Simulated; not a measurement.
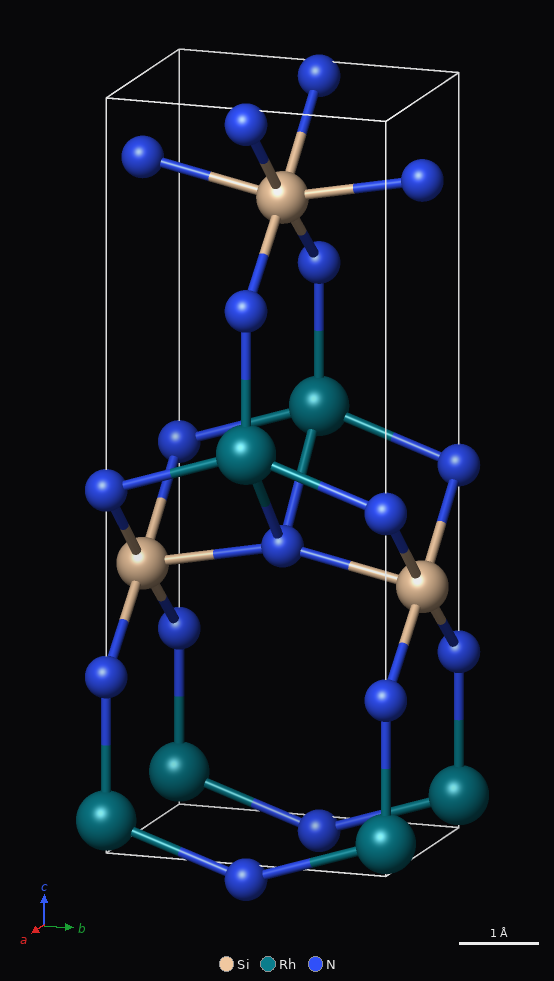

The image is a ball-and-stick drawing of a crystal, viewed slightly off an axis. The lines enclose the conventional unit cell; boundary atoms appear with their images. Cell: a = 2.80 Å, b = 3.80 Å, c = 9.96 Å, α = 90.00°, β = 90.00°, γ = 90.00°.

The model was built from a structure type filled with these elements by a generator (whether the compound takes this form wasn't checked). Earlier steps of the study, as a rule a relaxation of our own, may have changed the cell and positions, so they can lie some per cent off the listed ones. It was run through an electronic-structure code as a DFT input.

Q: Caption:

A: The material is SiRhN3. The atoms follow space group Amm2 (No. 38); the Bravais lattice is base-centred orthorhombic. One cell contains 2 Si, 2 Rh, 6 N, 10 atoms in all. Each Si atom is coordinated by six N in a distorted octahedral arrangement at about 1.8 to 1.9 Å. The Rh atoms are each bonded to five N at about 1.9 to 2.1 Å. N takes three kinds of site: 2a with two Si and one Rh (about 1.8 Å to Si, 1.9 Å to Rh); 2b with two Si and two Rh (about 1.9 Å to Si, 2.1 Å to Rh); 2a with two Si and two Rh (about 1.9 Å to Si, 2.0 Å to Rh). Not all metal-metal contacts are counted. The bonds build a three-dimensional framework.

Results below were computed with DFT PBE, scalar-relativistic, plane waves, PAW; the settings were plane-wave cutoff 420 eV, k-points about 0.18 Å⁻¹ apart, Gaussian smearing of 0.1 eV, no spin polarisation.

Q: Is the electronic structure metallic or gapped?

A: A metal: bands cross the Fermi level.

Q: How are the electrons shared out in a Bader analysis?

A: Si +3.07 e; Rh +1.09 e; N -1.49 to -1.27 e.

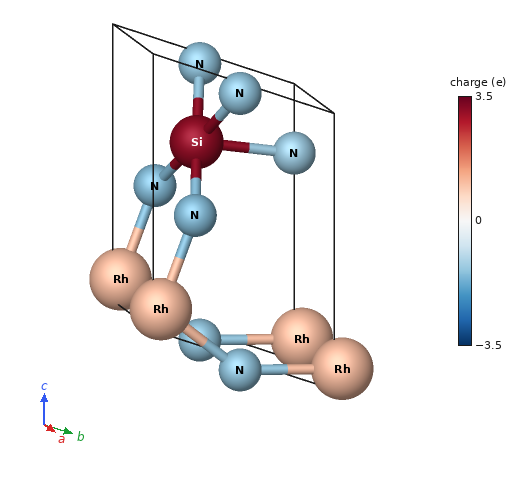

The atoms coloured by those charges. The run's cell of 5 atoms is drawn in a reduced setting, so axes and origin can differ from the first picture.

Q: Has the structure come to rest?

A: Yes. The largest force is 0.01 eV/Å. The pressure is 0.0 GPa, close to zero.

The PBE single point behind this (5 atoms in its input) took 76 s of wall time on one thread of Intel Xeon Platinum 8488C (Sapphire Rapids), with a peak memory of 0.71 GiB. Command: `dft run input.yaml --threads 1 --pin off --max-ram 2560MiB --backend cpu --events-out ev --progress --plain --runs-dir out`. The host was shared, so the time is rough. The program was a development build.
